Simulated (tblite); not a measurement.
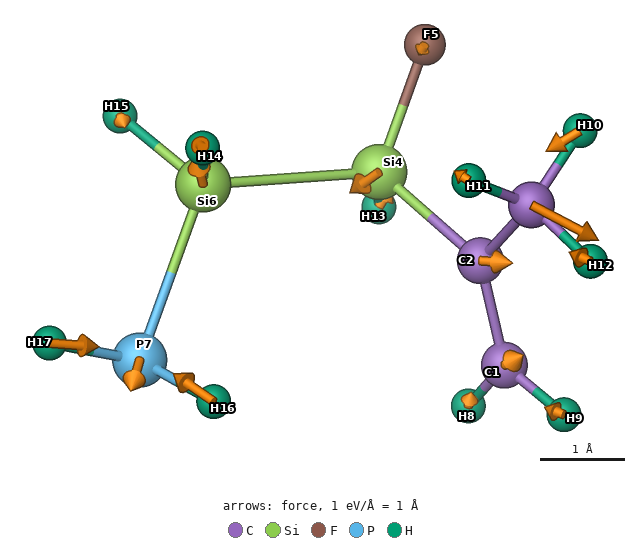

Starting geometry of C$_{3}$H$_{10}$FPSi$_{2}$ with the computed forces as orange arrows. A ball-and-stick model, seen face on.

Theory: GFN2-xTB geometry optimisation, gas phase in tblite. 

> What follows when this structure is relaxed?

It isn't relaxed: the largest force vector, on a C atom, is 0.93 eV/Å. The final displacements follow the starting forces only in part (cosine between the two patterns 0.43). The largest move after the best rigid fit is that of an H atom, 0.14 Å. By element the largest moves are H 0.14 Å, F 0.10 Å, Si 0.07 Å, C 0.05 Å, P 0.04 Å. Among the contacts that change: H–P 1.423 → 1.382 Å, C–Si 1.875 → 1.894 Å, H–Si 1.490 → 1.476 Å, C–H 1.102 → 1.088 Å. Among the angles between lasting bonds that change: Si–Si–H 111.5° → 118.7°, F–Si–H 108.7° → 102.2°, F–Si–Si 110.3° → 105.6°. Over 55 geometry steps the energy falls by 0.131 eV. Cost: 0.5 s on 1 thread of Intel(R) Xeon(R) Platinum 8488C (shared host).
